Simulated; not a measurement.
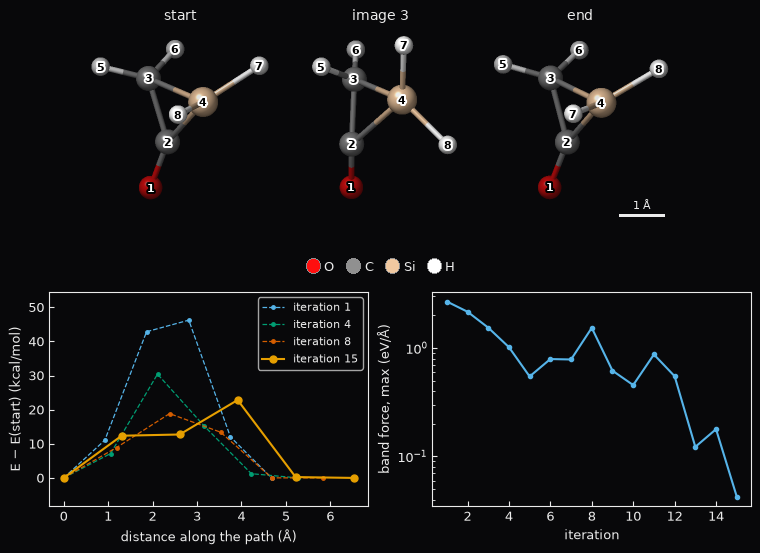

NEB run on C2H4OSi. Images are numbered from 0 (start) to 5 (end). The plot follows the band through its iterations. Style: ball-and-stick. Shown from a free direction.

All numbers below come from RKS revPBE-D4/def2-SVP. Run with 4 movable images; no climbing image; force threshold 0.05 eV/Å; iteration limit 60; starting path by image-dependent pair potential.

Did the band converge, and can the barrier be trusted?

Answer. The run is converged, with reservations. The band converged in 15 iterations. The largest component of the band force went from 2.7 to 0.043 eV/Å. No image climbed, so unless symmetry puts the highest image on the saddle point, the true maximum along this path can be higher. The first iteration put the highest image at 46.2 kcal/mol. The barrier is about 22.8 kcal/mol in both directions, with image 3 at the top; the ends have the same energy.

Timing: the revPBE-D4/def2-SVP path search behind this (8 atoms in its input) took 2.1 min of wall time on one thread of Arm Neoverse V1. The host was shared, and the program was a development build.
